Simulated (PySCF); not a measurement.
# C₃H₁₁GeN (SMILES C[CH2][GeH2][NH]C): what the fields show

```yaml
atoms:
  - { symbol: C, position_ang: [-2.6856, -0.2093, -0.7174] }
  - { symbol: C, position_ang: [-1.4202, -0.7416, -0.0586] }
  - { symbol: Ge, position_ang: [0.1284, 0.4727, -0.2614] }
  - { symbol: N, position_ang: [1.5189, -0.2457, 0.6706] }
  - { symbol: C, position_ang: [2.8075, 0.4190, 0.7477] }
  - { symbol: H, position_ang: [-2.5264, -0.0523, -1.7828] }
  - { symbol: H, position_ang: [-2.9732, 0.7434, -0.2770] }
  - { symbol: H, position_ang: [-3.5113, -0.9085, -0.5936] }
  - { symbol: H, position_ang: [-1.1707, -1.7160, -0.4832] }
  - { symbol: H, position_ang: [-1.5950, -0.8980, 1.0071] }
  - { symbol: H, position_ang: [-0.0795, 1.8249, 0.3695] }
  - { symbol: H, position_ang: [0.4352, 0.7484, -1.7299] }
  - { symbol: H, position_ang: [1.6413, -1.2433, 0.5581] }
  - { symbol: H, position_ang: [3.4052, 0.3182, -0.1656] }
  - { symbol: H, position_ang: [3.3825, 0.0169, 1.5840] }
  - { symbol: H, position_ang: [2.6351, 1.4801, 0.9237] }
```

Geometry: GFN2-xTB.

Method: B3LYP/def2-SVPD, SCF density, gas phase (PySCF 2.14.0).

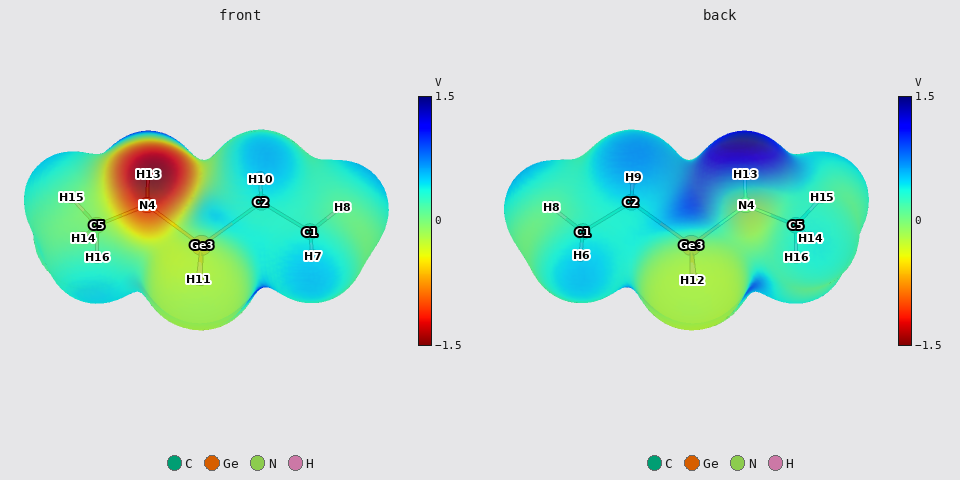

Figure 1. The electrostatic potential painted on the density surface at 0.002 e/bohr³, seen from the front and from behind; red is negative and blue positive.

**Which sites attract a positive test charge, and which a negative one?**

A positive charge is drawn to the negative regions and a negative charge to the positive ones. The most negative region (about −1.4 V) lies over N4, the most positive (about +1.3 V) over H13. N4 is a likely acceptor of a hydrogen bond.

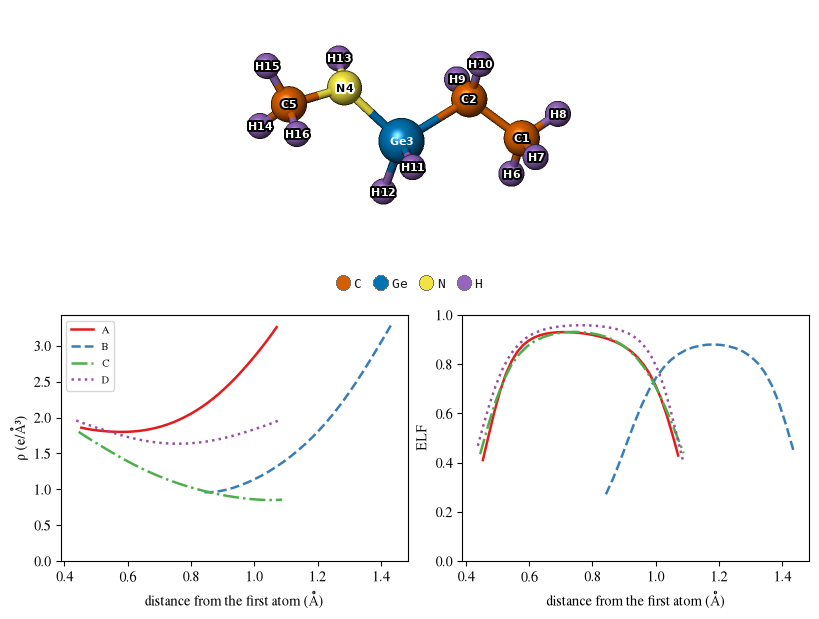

Figure 2. Total electron density and electron localisation function along straight lines between neighbouring atoms. The curves leave out the atomic cores. The structure is drawn too.

**Which curve belongs to which contact (C–C, C–Ge, C–N and Ge–N)? The first atom named is at distance zero.**

Curve A: C–N (1.45 Å): ρ at the midpoint is about 1.9 e/Å³; the ELF peaks at about 0.95 between the atoms: localised, covalent bonding. Curve B: Ge–N (1.82 Å): the density is about 0.99 e/Å³ at the midpoint; the ELF peaks at about 0.90 in the valence shell of N, 0.6 Å from its nucleus, and is about 0.50 at the midpoint. Curve C: C–Ge (1.98 Å): ρ is about 0.86 e/Å³ halfway; the ELF peaks at about 0.95 in the valence shell of C, 0.7 Å from its nucleus, and is about 0.75 at the midpoint. Curve D: C–C (1.52 Å): ρ is about 1.6 e/Å³ halfway; the ELF peaks at about 0.95 between the atoms, as expected for localised, covalent bonding.

Cost: the TDDFT B3LYP/def2-SVPD run behind this (16 atoms in its input) took 36 s of wall time on one thread of Arm Neoverse V1, with a peak memory of 0.79 GiB. The host was shared, so the time is rough.
